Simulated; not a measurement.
# What relaxation does to amorphous Ta₂O₅

Amorphous Ta₂O₅ at 7.20 g/cm³. 84 atoms were held at 3200 K for 0.7 ps with the machine-learned potential MACE-MP-0b2 and cooled to 300 K within 2.7 ps, a quench that leaves the atoms little time to order. After that cell and atoms were relaxed with PBE, which took the density from 7.20 to 6.97 g/cm³. The plots compare the cell that the potential left with the relaxed one, as smoothed shares.

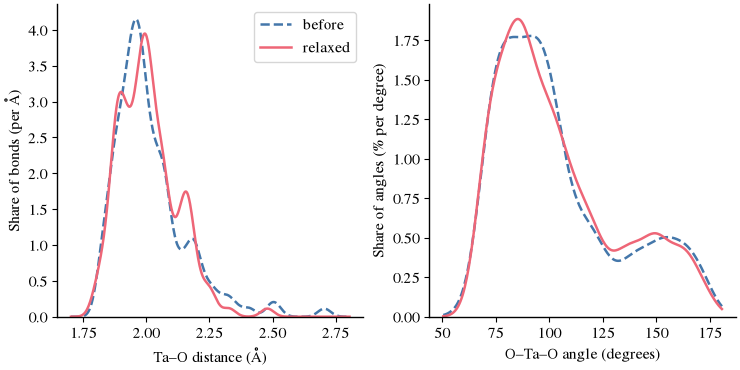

The mean Ta–O bond goes from 2.016 to 2.006 Å, and its spread from 0.145 to 0.115 Å. The O–Ta–O angles average 103.7° before and 103.9° after, with standard deviations of 28.6° and 28.1°. The relaxation frees 20 meV per atom. Three of the 24 Ta atoms end with another number of O neighbours.

Unless a measurement is named, the values are calculated.

Measured cost of the runs behind these results (PBE, Ta2O5, 84 atoms, k-mesh 1×1×1, cutoff 420 eV), all on 4 threads of Arm Neoverse V2, shared host:

| run | wall time |
| --- | --- |
| SCF | 11 s |
| cell relaxation | 4.7 min |
